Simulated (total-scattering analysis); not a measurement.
# Who sits next to whom in liquid B₂O₃?

Liquid B₂O₃ at 1500 K, in a periodic box of 70 atoms; ab initio molecular dynamics, DFT, PBE-D3(BJ), plane waves, PAW, Langevin thermostat, no spin, fixed volume, run in the unnamed code. The density is 1.55 g/cm³, the mean pressure −2.7 GPa. All curves are averages over 1.0 ps. Such a short run of a small cell gives bond lengths well, but not slow rearrangements or the number of rare bonds. It starts from the last frame of a classical run.

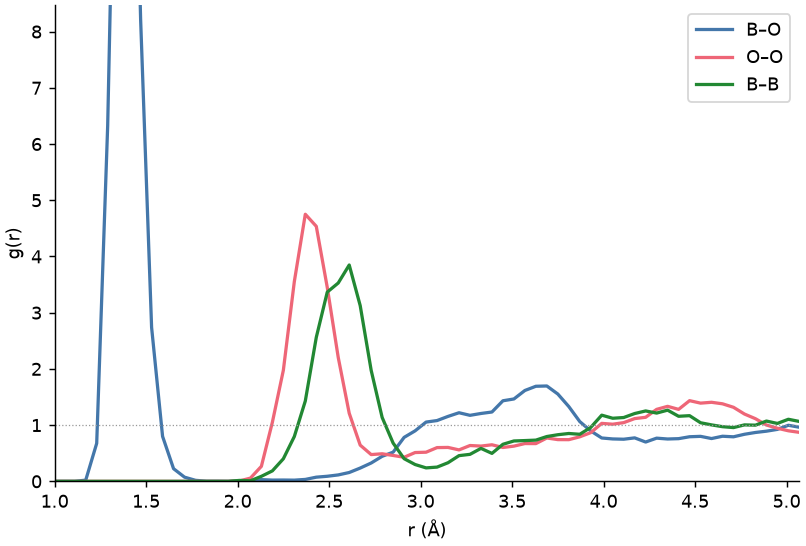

The first peak of B–O runs out of the frame, up to g = 16.

## Read from the plot

1. How far apart are the nearest B–O neighbours?
2. Up to what distance does the first shell of O around B reach?
3. Each B has 3.00 O neighbours in that shell. The sample holds 40.0 % B and 60.0 % O atoms. How many B surround each O?

## Answers

1. 1.38 Å, where the B–O curve has its first maximum (its top lies above the frame).
2. To the first minimum, 1.78 Å.
3. 3.00 × 40.0/60.0 = 2.00, since both counts are of the same pairs.

Values given without a source come from calculations.

Run time: 1.8 h on 4 threads of Arm Neoverse V1, shared host (unnamed code, dynamics of 1305 steps, PBE-D3(BJ), B2O3, 70 atoms, k-mesh 1×1×1, cutoff 420 eV).
